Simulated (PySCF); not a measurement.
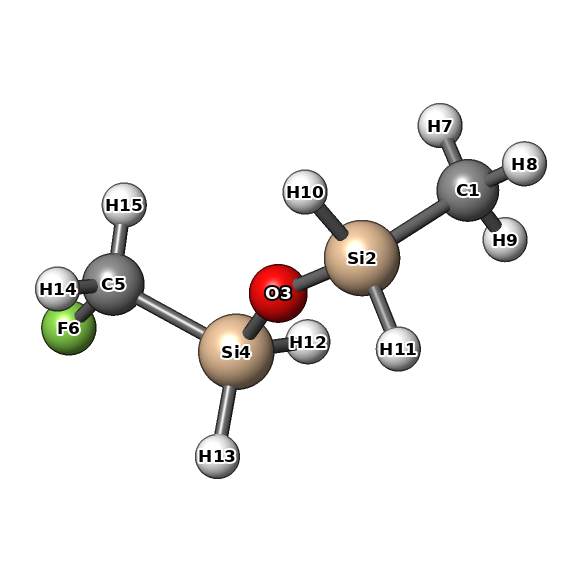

The thickness of each stick grows with its Mayer bond order. The computed structure is the end point of a GFN2-xTB optimisation. No frequency run is at hand to confirm it as a minimum. Method: PBE0/pcSseg-1 (PySCF 2.14.0).

List the Mayer bond orders of C1–Si2, C1–H7, C1–H8, C1–H9, Si2–O3, Si2–H10, Si2–H11, O3–Si4, Si4–C5, Si4–H12, Si4–H13, C5–F6, C5–H14, C5–H15.

```json
{"bond": "C1–Si2", "Mayer order": "0.95", "length (Å)": "1.895"}
{"bond": "C1–H7", "Mayer order": "0.96", "length (Å)": "1.087"}
{"bond": "C1–H8", "Mayer order": "0.96", "length (Å)": "1.086"}
{"bond": "C1–H9", "Mayer order": "0.96", "length (Å)": "1.087"}
{"bond": "Si2–O3", "Mayer order": "0.90", "length (Å)": "1.632"}
{"bond": "Si2–H10", "Mayer order": "0.93", "length (Å)": "1.462"}
{"bond": "Si2–H11", "Mayer order": "0.93", "length (Å)": "1.464"}
{"bond": "O3–Si4", "Mayer order": "0.94", "length (Å)": "1.615"}
{"bond": "Si4–C5", "Mayer order": "0.90", "length (Å)": "1.914"}
{"bond": "Si4–H12", "Mayer order": "0.93", "length (Å)": "1.462"}
{"bond": "Si4–H13", "Mayer order": "0.93", "length (Å)": "1.461"}
{"bond": "C5–F6", "Mayer order": "0.84", "length (Å)": "1.383"}
{"bond": "C5–H14", "Mayer order": "0.95", "length (Å)": "1.094"}
{"bond": "C5–H15", "Mayer order": "0.95", "length (Å)": "1.094"}
```

The geometry is semi-empirical. Around Si such bond lengths and angles can be off by a tenth of an ångström or more and by several degrees, and values that hang on the shape move with them.

Run time: the PBE0/pcSseg-1 NMR shielding run behind this (15 atoms in its input) took 32 s on one thread (processor not recorded).
